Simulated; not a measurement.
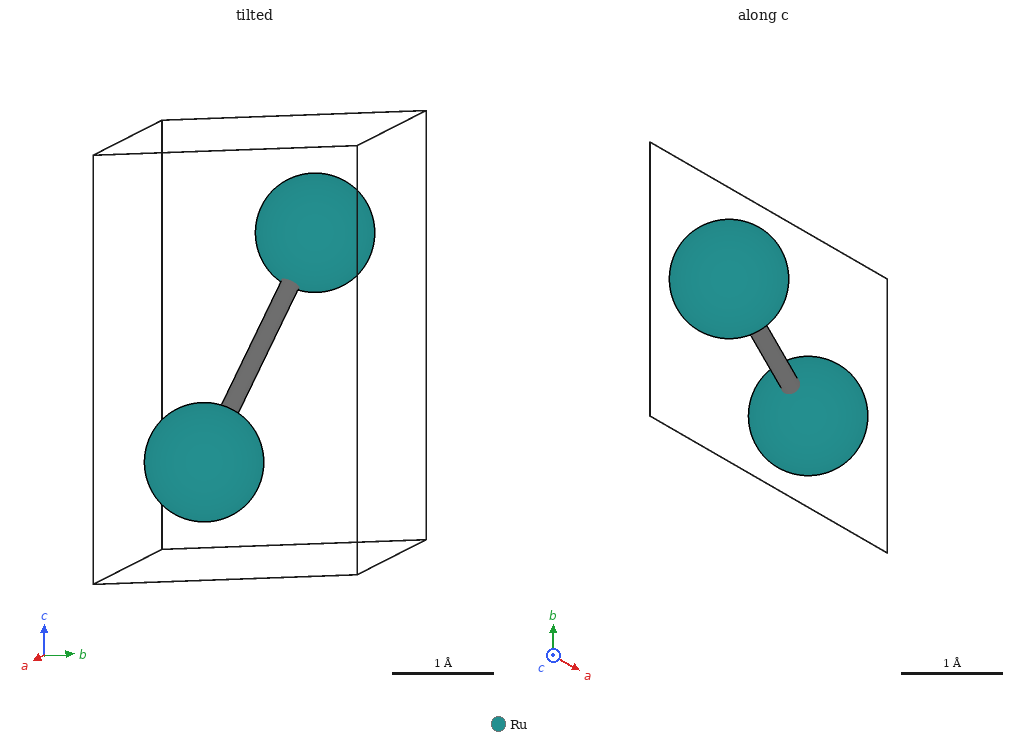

We look at a ball-and-stick model of the crystal slightly off an axis and along the c axis. The frame is the conventional unit cell; atoms at its boundary are shown with their periodic copies.

Summary of the structure:

- The element is ruthenium.
- It takes space group P6_3/mmc (No. 194) on a primitive hexagonal lattice.
- The structure is of the kind named hexagonal close-packed (Mg type).
- The cell holds two atoms.
- The Ru atoms are each bonded to twelve Ru in an anticuboctahedral arrangement at about 2.7 Å.
- The bonds build a three-dimensional framework.

It goes back to the standard structure of this element. Earlier steps of the study may have refined or changed the cell and positions. The program was used for an electronic-structure calculation on it.

Time and hardware: a run of the PBE single point behind this (2 atoms in its input) took 44 s of wall time on 2 threads (processor not recorded). The program was a development build.
